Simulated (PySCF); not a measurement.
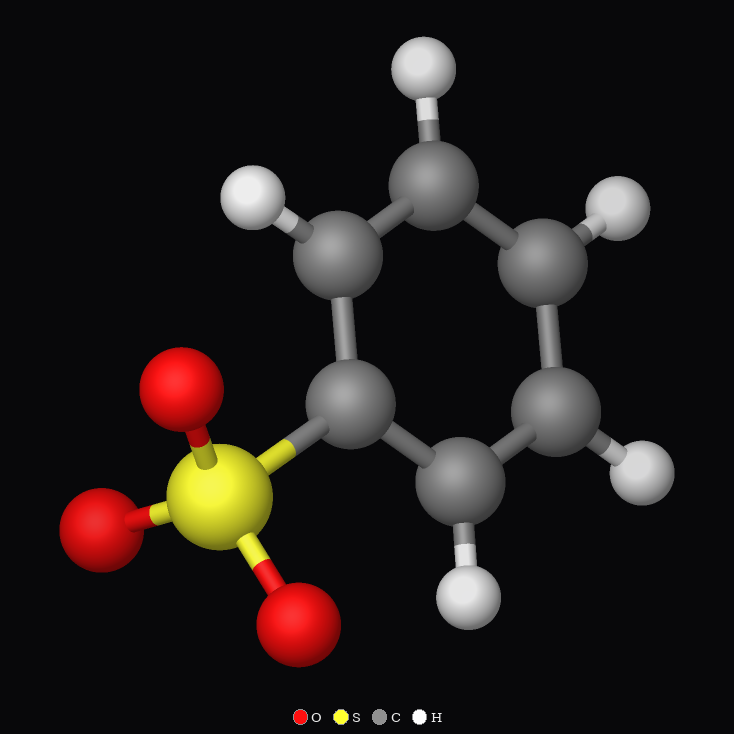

Rendered structure (ball-and-stick style). Every bond is drawn as one stick, whatever its order.

The species has charge −1 and is a spin singlet. The geometry was computed by an optimisation with PBE0-D3(BJ)/def2-SVP. No frequency run is at hand to confirm it as a minimum.

Question: Give the formula.

Answer: C6H5O3S(-), 15 atoms: 6 carbon, 5 hydrogen, 3 oxygen and 1 sulfur.

Question: What is its SMILES?

Answer: O=S(=O)([O-])c1ccccc1

Question: Describe its rings.

Answer: Independent rings (smallest set): 1 of 6 members, 1 of them aromatic.

More results for the same structure follow; atom numbers are the same in all pictures, views and colours differ.

### Shape

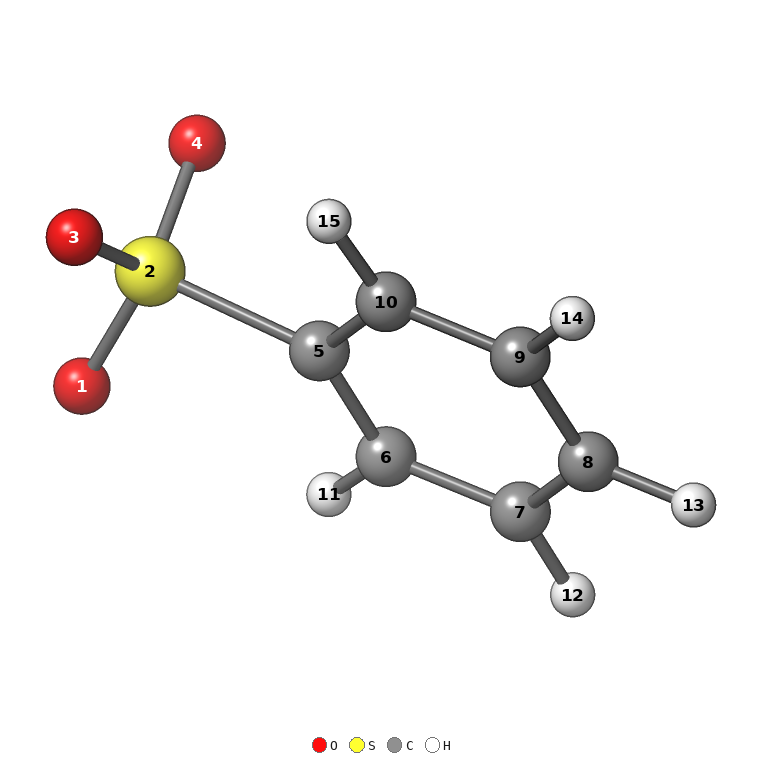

No frequency run is at hand to confirm it as a minimum.

Question: How are the neighbours of atom 2 arranged?

Answer: S2 has 4 neighbours (O1 at 1.48, O3 at 1.48, O4 at 1.48, C5 at 1.81 Å); the arrangement is tetrahedral.

Question: Describe the coordination of atom 5.

Answer: C5 has 3 neighbours (S2 at 1.81, C6 at 1.39, C10 at 1.39 Å); the arrangement is trigonal planar.

Question: Describe the coordination of atom 7.

Answer: C7 has 3 neighbours (C6 at 1.39, C8 at 1.40, H12 at 1.09 Å); the arrangement is trigonal planar.

Question: What is the geometry at C10?

Answer: C10 has 3 neighbours (C5 at 1.39, C9 at 1.39, H15 at 1.09 Å); the arrangement is trigonal planar.

Question: What is the dihedral angle C5–C6–C7–C8?

Answer: 0° in size, that is syn (eclipsed).

### Levels of theory compared

No frequency run is at hand to confirm it as a minimum. Program: PySCF 2.14.0.

At this fixed geometry, give HOMO energy (eV) at these levels: CAM-B3LYP/def2-SVPD; CAM-B3LYP/def2-SVPD in chloroform (IEF-PCM); CAM-B3LYP/def2-SVPD in cyclohexane (IEF-PCM); PBE0/pcSseg-1 in chloroform (IEF-PCM); PBE0/pcSseg-1 in cyclohexane (IEF-PCM).

```tsv
level	HOMO energy (eV)
CAM-B3LYP/def2-SVPD	−4.14
CAM-B3LYP/def2-SVPD in chloroform (IEF-PCM)	−7.75
CAM-B3LYP/def2-SVPD in cyclohexane (IEF-PCM)	−6.46
PBE0/pcSseg-1 in chloroform (IEF-PCM)	−6.06
PBE0/pcSseg-1 in cyclohexane (IEF-PCM)	−4.66
```

### Charges

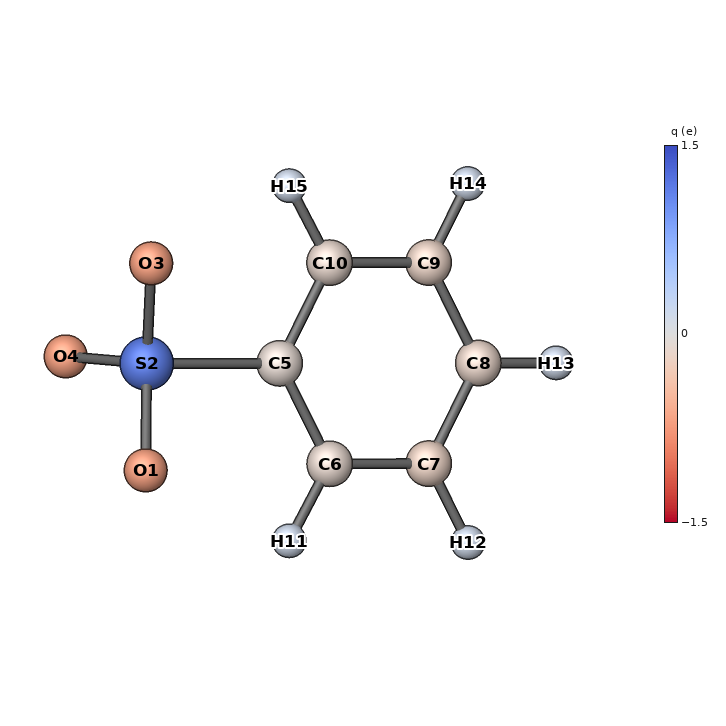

Atoms are coloured by their ESP-fitted charges. No frequency run is at hand to confirm it as a minimum. Level of theory: PBE0/pcSseg-1 in chloroform (IEF-PCM) (PySCF 2.14.0).

List the ESP-fitted charges.

```json
{"atom": "O1", "value (e)": "−0.68"}
{"atom": "S2", "value (e)": "1.13"}
{"atom": "O3", "value (e)": "−0.68"}
{"atom": "O4", "value (e)": "−0.68"}
{"atom": "C5", "value (e)": "−0.09"}
{"atom": "C6", "value (e)": "−0.12"}
{"atom": "C7", "value (e)": "−0.18"}
{"atom": "C8", "value (e)": "−0.14"}
{"atom": "C9", "value (e)": "−0.17"}
{"atom": "C10", "value (e)": "−0.12"}
{"atom": "H11", "value (e)": "0.14"}
{"atom": "H12", "value (e)": "0.15"}
{"atom": "H13", "value (e)": "0.14"}
{"atom": "H14", "value (e)": "0.15"}
{"atom": "H15", "value (e)": "0.14"}
```

### NMR shielding

The questions are on isotropic NMR shieldings of the H atoms. No frequency run is at hand to confirm it as a minimum. Method: GIAO PBE0/pcSseg-1 NMR shielding, non-relativistic, IEF-PCM cyclohexane (PySCF 2.14.0).

Give the isotropic NMR shieldings of the H atoms atom by atom.

```csv
atom,σ (ppm)
H11,23.18
H12,24.03
H13,24.18
H14,24.02
H15,23.22
```

### Quadrupole coupling

No frequency run is at hand to confirm it as a minimum. Electric field gradients from the ground-state density, PBE0/pcSseg-1 in chloroform (IEF-PCM) (PySCF 2.14.0), non-relativistic apart from any core potentials.

Give the largest field-gradient component, the quadrupole coupling constant and the asymmetry for 17O at O1 (Q = −25.6 mb), 33S at S2 (Q = −67.81 mb), 17O at O3 (Q = −25.6 mb), 17O at O4 (Q = −25.6 mb), 2H at H11 (Q = 2.86 mb), 2H at H12 (Q = 2.86 mb).

```json
{"atom": "O1", "V_zz (a.u.)": "1.465", "e²qQ/h (MHz)": "−8.81", "η": "0.16"}
{"atom": "S2", "V_zz (a.u.)": "0.205", "e²qQ/h (MHz)": "−3.27", "η": "0.01"}
{"atom": "O3", "V_zz (a.u.)": "1.463", "e²qQ/h (MHz)": "−8.80", "η": "0.15"}
{"atom": "O4", "V_zz (a.u.)": "1.456", "e²qQ/h (MHz)": "−8.76", "η": "0.14"}
{"atom": "H11", "V_zz (a.u.)": "0.300", "e²qQ/h (MHz)": "0.202", "η": "0.05"}
{"atom": "H12", "V_zz (a.u.)": "0.300", "e²qQ/h (MHz)": "0.202", "η": "0.07"}
```

Wall time of the runs with 15 atoms in the input: PBE0/pcSseg-1 NMR shielding (2 runs), 48 to 49 s each; TDDFT CAM-B3LYP/def2-SVPD (3 runs), 90 s to 1.8 min each; PBE0-D3(BJ)/def2-SVP geometry optimisation, 2.9 min. They ran on one thread (processor not recorded). The times give a sense of scale, and aren't a controlled comparison.
